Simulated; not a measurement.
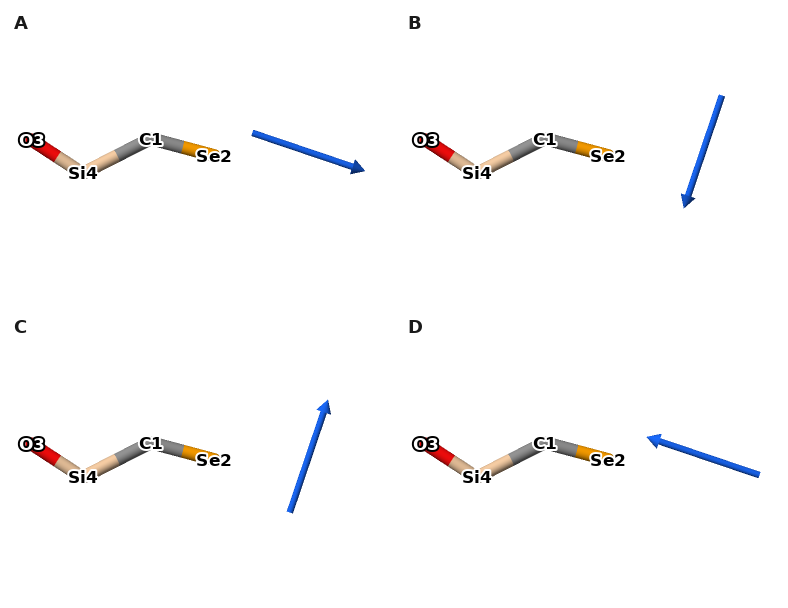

The same molecule four times, each with an arrow. The computed structure is the end point of a PBE-D4/def2-SVP optimisation. No frequency run is at hand to confirm it as a minimum. Level of theory: RKS PBE-D4/def2-SVP.

Which arrow points along the dipole moment, from the negative to the positive end?

A. The dipole moment is 4.74 D; it points from the side of O3 to the side of Se2 (the outermost atoms at the two ends).

Run time: the run behind this (4 atoms in its input) took 69 s of wall time on 2 threads of Arm Neoverse N1. The host was shared, so the time is rough. The program was a development build.
